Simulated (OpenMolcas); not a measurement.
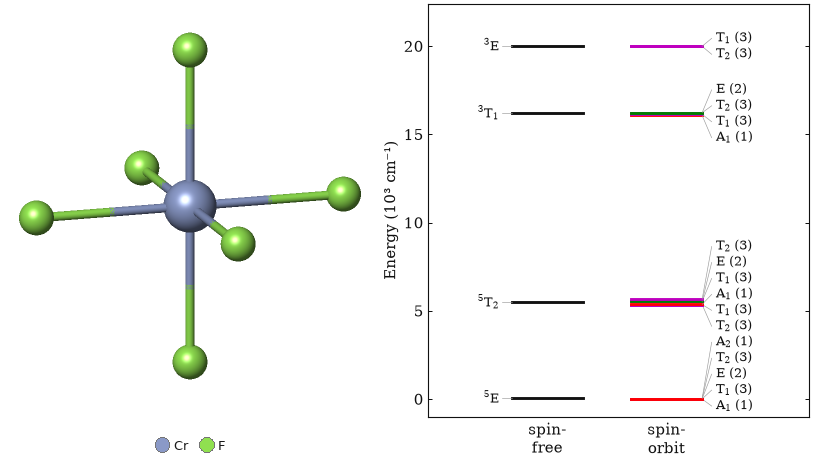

Cr²⁺ (3d⁴) as a dopant in NaF, a cluster with its 6 nearest F⁻ at 2.317 Å (octahedron) embedded in model potentials and point charges; the geometry was set, not optimised, and its levels. Labels give the representation in O, Td, D4 or D3 as the site allows (double group for half-integer spin) where it could be assigned and, in brackets, the degeneracy; spin-free states, where drawn, share the zero of the spin-orbit levels. The calculation used state-averaged CASSCF, active space 4 electrons in the shell 3d, basis ANO-RCC-VTZP on the metal and ANO-RCC-VDZP on the ligands, DKH2 scalar Hamiltonian, spin-orbit coupling by RASSI with atomic mean-field integrals (OpenMolcas).

Question: What does the figure show?

Answer: The ground level is A₁, non-degenerate, 100 % from states of spin multiplicity 5. The next level lies at 6.5 cm⁻¹ (T₁). The lowest spin-free state is ⁵E, from the free-ion D term; of the same spin there follows at 5,450 cm⁻¹ (⁵T₂) above it. A ligand-field fit to the spin-free states gives |10Dq| = 5,830 cm⁻¹, B = 1,010 and C = 3,810 cm⁻¹ (rms misfit 100 cm⁻¹). The active orbitals hold 96 to 99 % metal character (Löwdin), and the Mulliken charge of the metal is +1.59.

Note: orbital doublet at a regular site, Jahn-Teller distortion not allowed for; small active space favours high spin, ground spin may be wrong; the geometry is set by hand, with no relaxation and no charge compensation.

The OpenMolcas run behind this (19 atoms in its input) took 62 s of wall time on one thread of Arm Neoverse V1. The command was `OMP_NUM_THREADS=1 MOLCAS_MEM=2457 MOLCAS_PROJECT=a pymolcas a.inp > a.log`. The host was shared with other jobs, which can slow a run.
